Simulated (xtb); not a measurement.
## Property calculation, with input and output: CH₄AlI (charge +1)

CH₄AlI, charge +1, multiplicity 2, computed with GFN2-xTB (xtb 6.7.1).

The geometry is that of the parent species in another charge or spin state. The geometry comes from this level: GFN2-xTB.

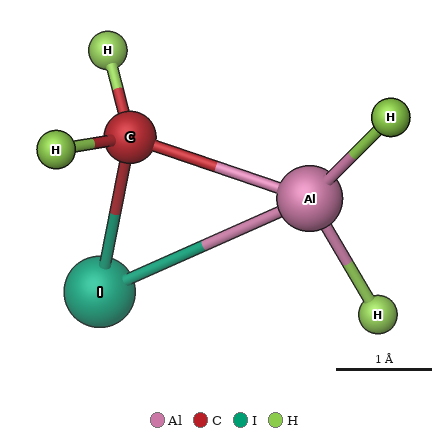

Fig. 1: The structure (ball-and-stick view, seen at a tilt). Sticks mark near contacts.

Input (start.xyz)
```
7

Al    -0.78923     0.15170    -0.75013
C      0.70970     0.24469     0.59335
I      0.53979    -1.92052     0.88401
H     -1.56424    -1.07220    -1.27854
H     -1.22219     1.50577    -1.34116
H      0.57586     0.67713     1.58716
H      1.75032     0.41342     0.30530
```

File input.inp
```
$chrg 1
$spin 1
$cube
   step=0.4
$write
   density=true
   spin density=true
$end
```

Hardware: 1 thread of Intel Xeon @ 2.50GHz (Skylake/Cascade Lake), 160 GiB of memory available, shared host.

Command:
```bash
xtb start.xyz --gfn 2 --sp --input input.inp | tee run.log
```

What the program printed
```
* xtb version 6.7.1
   ID    Z sym.   atoms
    1   13 Al     1
    2    6 C      2
    3   53 I      3
    4    1 H      4-7

           -------------------------------------------------
          |                Calculation Setup                |
           -------------------------------------------------

          program call               : xtb start.xyz --gfn 2 --sp --input input.inp
          coordinate file            : start.xyz
          omp threads                :                     1

           -------------------------------------------------
          |                 G F N 2 - x T B                 |
           -------------------------------------------------

      * Hamiltonian:
        H0-scaling (s, p, d)           1.850000    2.230000    2.230000
        zeta-weighting                 0.500000
      * Dispersion:
        s8                             2.700000
        a1                             0.520000
        a2                             5.000000
        s9                             5.000000
      * Repulsion:
        kExp                           1.500000    1.000000
        rExp                           1.000000
      * Coulomb:
        alpha                          2.000000
        third order                    shell-resolved
        anisotropic                    true
        a3                             3.000000
        a5                             4.000000
        cn-shift                       1.200000
        cn-exp                         4.000000
        max-rad                        5.000000

          ...................................................
          :                      SETUP                      :
          :.................................................:
          :  # basis functions                  28          :
          :  # atomic orbitals                  26          :
          :  # shells                           12          :
          :  # electrons                        17          :
          :  max. iterations                   250          :
          :  Hamiltonian                  GFN2-xTB          :
          :  restarted?                      false          :
          :  GBSA solvation                  false          :
          :  PC potential                    false          :
          :  electronic temp.          300.0000000     K    :
          :  accuracy                    1.0000000          :
          :  -> integral cutoff          0.2500000E+02      :
          :  -> integral neglect         0.1000000E-07      :
          :  -> SCF convergence          0.1000000E-05 Eh   :
          :  -> wf. convergence          0.1000000E-03 e    :
          :  Broyden damping             0.4000000          :
          :  net charge                          1          :
          :  unpaired electrons                  1          :
          ...................................................

 iter      E             dE          RMSdq      gap      omega  full diag
   1     -8.4152098 -0.841521E+01  0.197E+01    4.11       0.0  T
   2     -8.3815944  0.336154E-01  0.174E+01    3.68       1.0  T
   3     -8.5041146 -0.122520E+00  0.882E+00    3.84       1.0  T
   4     -8.5035240  0.590580E-03  0.599E+00    4.07       1.0  T
   5     -8.5467542 -0.432302E-01  0.379E+00    4.04       1.0  T
   6     -8.5493755 -0.262129E-02  0.454E+00    4.22       1.0  T
   7     -8.5613028 -0.119273E-01  0.344E+00    4.28       1.0  T
   8     -8.5793160 -0.180132E-01  0.231E+00    4.28       1.0  T
   9     -8.5803289 -0.101289E-02  0.218E+00    4.28       1.0  T
  10     -8.5824059 -0.207700E-02  0.165E+00    4.23       1.0  T
  11     -8.5883560 -0.595015E-02  0.420E-01    4.26       1.0  T
  12     -8.5878202  0.535802E-03  0.662E-01    4.27       1.0  T
  13     -8.5871281  0.692162E-03  0.839E-01    4.25       1.0  T
  14     -8.5884024 -0.127428E-02  0.290E-01    4.26       1.0  T
  15     -8.5885351 -0.132775E-03  0.141E-01    4.26       1.0  T
  16     -8.5884630  0.721228E-04  0.239E-01    4.27       1.0  T
  17     -8.5885148 -0.517306E-04  0.161E-01    4.27       1.0  T
  18     -8.5885618 -0.470284E-04  0.182E-02    4.26       2.1  T
  19     -8.5885620 -0.205100E-06  0.118E-02    4.26       3.2  T
  20     -8.5885616  0.417396E-06  0.187E-02    4.26       2.0  T
  21     -8.5885619 -0.306760E-06  0.122E-02    4.26       3.1  T
  22     -8.5885621 -0.212589E-06  0.545E-03    4.26       6.9  T
  23     -8.5885621 -0.514733E-07  0.271E-04    4.26     139.3  T
  24     -8.5885621  0.692124E-09  0.692E-04    4.26      54.6  T

   *** convergence criteria satisfied after 24 iterations ***

         #    Occupation            Energy/Eh            Energy/eV
      -------------------------------------------------------------
         1        2.0000           -0.9643518             -26.2413
       ...           ...                  ...                  ...
         3        2.0000           -0.7392727             -20.1166
         4        2.0000           -0.7108972             -19.3445
         5        2.0000           -0.6985916             -19.0096
         6        2.0000           -0.6508604             -17.7108
         7        1.9978           -0.6322843             -17.2053
         8        1.9505           -0.6292894             -17.1238
         9        1.0517           -0.6237176             -16.9722 (HOMO)
        10                         -0.4670109             -12.7080 (LUMO)
        11                         -0.4495797             -12.2337
        12                         -0.4310408             -11.7292
        13                         -0.3862631             -10.5108
        14                         -0.3658961              -9.9565
       ...                                ...                  ...
        26                          1.0752608              29.2593
      -------------------------------------------------------------
                  HL-Gap            0.1567067 Eh            4.2642 eV
             Fermi-level           -0.5859229 Eh          -15.9438 eV

 SCC (total)                   0 d,  0 h,  0 min,  0.008 sec
 SCC setup                      ...        0 min,  0.000 sec (  0.988%)
 Dispersion                     ...        0 min,  0.000 sec (  0.479%)
 classical contributions        ...        0 min,  0.000 sec (  0.175%)
 integral evaluation            ...        0 min,  0.001 sec ( 10.502%)
 iterations                     ...        0 min,  0.006 sec ( 68.328%)
 molecular gradient             ...        0 min,  0.001 sec ( 17.988%)
 printout                       ...        0 min,  0.000 sec (  1.404%)

         :::::::::::::::::::::::::::::::::::::::::::::::::::::
         ::                     SUMMARY                     ::
         :::::::::::::::::::::::::::::::::::::::::::::::::::::
         :: total energy              -8.528158070867 Eh    ::
         :: gradient norm              0.022247974681 Eh/a0 ::
         :: HOMO-LUMO gap              4.264205632989 eV    ::
         ::.................................................::
         :: SCC energy                -8.588560832918 Eh    ::
         :: -> isotropic ES            0.126474012253 Eh    ::
         :: -> anisotropic ES         -0.006591099036 Eh    ::
         :: -> anisotropic XC         -0.004130203120 Eh    ::
         :: -> dispersion             -0.003011602434 Eh    ::
         :: repulsion energy           0.060402762051 Eh    ::
         :: add. restraining           0.000000000000 Eh    ::
         :: total charge               1.000000000000 e     ::
         :::::::::::::::::::::::::::::::::::::::::::::::::::::

           -------------------------------------------------
          |                Property Printout                |
           -------------------------------------------------

    * Orbital Energies and Occupations

         #    Occupation            Energy/Eh            Energy/eV
      -------------------------------------------------------------
         1        2.0000           -0.9643518             -26.2413
         2        2.0000           -0.8141440             -22.1540
         3        2.0000           -0.7392727             -20.1166
         4        2.0000           -0.7108972             -19.3445
         5        2.0000           -0.6985916             -19.0096
         6        2.0000           -0.6508604             -17.7108
         7        1.9978           -0.6322843             -17.2053
         8        1.9505           -0.6292894             -17.1238
         9        1.0517           -0.6237176             -16.9722 (HOMO)
        10                         -0.4670109             -12.7080 (LUMO)
        11                         -0.4495797             -12.2337
        12                         -0.4310408             -11.7292
        13                         -0.3862631             -10.5108
        14                         -0.3658961              -9.9565
        15                         -0.3103304              -8.4445
        16                         -0.2962607              -8.0617
        17                         -0.2166992              -5.8967
        18                         -0.2101469              -5.7184
        19                         -0.1427712              -3.8850
        20                         -0.0799897              -2.1766
       ...                                ...                  ...
        26                          1.0752608              29.2593
      -------------------------------------------------------------
                  HL-Gap            0.1567067 Eh            4.2642 eV
             Fermi-level           -0.5859229 Eh          -15.9438 eV

     #   Z          covCN         q      C6AA      α(0)
     1  13 Al       3.303     0.483    90.871    19.425
     2   6 C        3.632    -0.117    23.180     6.930
     3  53 I        1.668     0.207   357.186    32.625
     4   1 H        0.882     0.020     2.746     2.594
     5   1 H        0.883     0.062     2.189     2.316
     6   1 H        0.931     0.173     1.246     1.746
     7   1 H        0.931     0.173     1.249     1.747

 Mol. C6AA /au·bohr⁶  :       1469.290895
 Mol. C8AA /au·bohr⁸  :     100386.314403
 Mol. α(0) /au        :         67.383805

Wiberg/Mayer (AO) data.
largest (>0.10) Wiberg bond orders for each atom

 ---------------------------------------------------------------------------
     #   Z sym  total        # sym  WBO       # sym  WBO       # sym  WBO
 ---------------------------------------------------------------------------
     1  13 Al   2.955 --     2 C    0.867     4 H    0.800     5 H    0.735
                             3 I    0.420
     2   6 C    3.790 --     3 I    1.036     7 H    0.883     6 H    0.882
                             1 Al   0.867
     3  53 I    1.659 --     2 C    1.036     1 Al   0.420     5 H    0.138
     4   1 H    0.953 --     1 Al   0.800
     5   1 H    0.933 --     1 Al   0.735     3 I    0.138
     6   1 H    0.968 --     2 C    0.882
     7   1 H    0.968 --     2 C    0.883
 ---------------------------------------------------------------------------

Topologies differ in total number of bonds
Writing topology from bond orders to xtbtopo.mol

molecular dipole:
                 x           y           z       tot (Debye)
 q only:       -0.109      -0.175      -0.057
   full:       -0.116       0.083      -0.116       0.466
molecular quadrupole (traceless):
                xx          xy          yy          xz          yz          zz
 q only:        0.059      -0.965       0.106       3.891      -1.674      -0.164
  q+dip:        1.600      -0.067      -2.312       4.701      -0.181       0.712
   full:        1.987      -1.250      -3.948       1.723      -0.555       1.962

 cube_pthr     :   0.050
 cube_step     :   0.400
 cube_boundoffset     :   3.000
 non-zero P (%):   6.897   nmat:      28
 Grid Boundaries (x y z) :
   6.3076254304456496        5.8454929066697208        5.9992977159525775
  -5.9559851931762777       -6.6292568168560484       -5.5344250892959499
 Total # of points       28768
 writing spindensity.cub
 N    (numint) :  0.627
cpu  time for cube

 cube_pthr     :   0.050
 cube_step     :   0.400
 cube_boundoffset     :   3.000
 non-zero P (%):  31.281   nmat:     127
 Grid Boundaries (x y z) :
   6.3076254304456496        5.8454929066697208        5.9992977159525775
  -5.9559851931762777       -6.6292568168560484       -5.5344250892959499
 Total # of points       28768
 writing density.cub
 N    (numint) : 13.263
cpu  time for cube

           -------------------------------------------------
          | TOTAL ENERGY               -8.528158070867 Eh   |
          | GRADIENT NORM               0.022247974681 Eh/α |
          | HOMO-LUMO GAP               4.264205632989 eV   |
           -------------------------------------------------

------------------------------------------------------------------------
------------------------------------------------------------------------
 total:
 *  cpu-time:     0 d,  0 h,  0 min,  0.484 sec
 * ratio c/w:     1.000 speedup
 SCF:
 *  cpu-time:     0 d,  0 h,  0 min,  0.008 sec
 * ratio c/w:     1.000 speedup
```

Standard error
```
normal termination of xtb
```

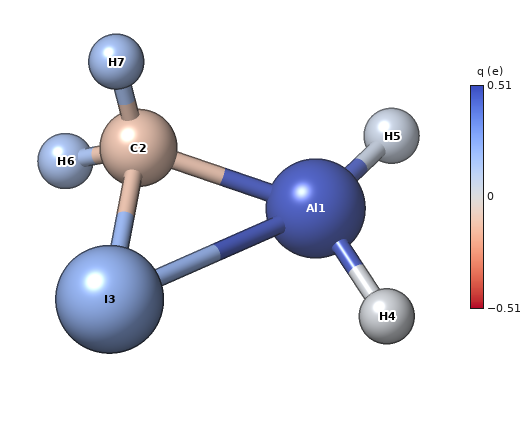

Fig. 2: Mulliken charges, as the colour of each atom (ball-and-stick view, seen at a tilt; atoms are numbered from 1 in the order of the input). By element: Al +0.48, C −0.12, I +0.21 and H +0.02 to +0.17 e.

Summary

```json
{"quantity": "outcome", "value": "converged"}
{"quantity": "electrons treated", "value": "17"}
{"quantity": "total energy", "value": "−8.528158 hartree"}
{"quantity": "dispersion energy", "value": "−0.003012 hartree"}
{"quantity": "basis functions", "value": "28"}
{"quantity": "wall time", "value": "0.51 s"}
{"quantity": "peak memory", "value": "0.075 GiB"}
```
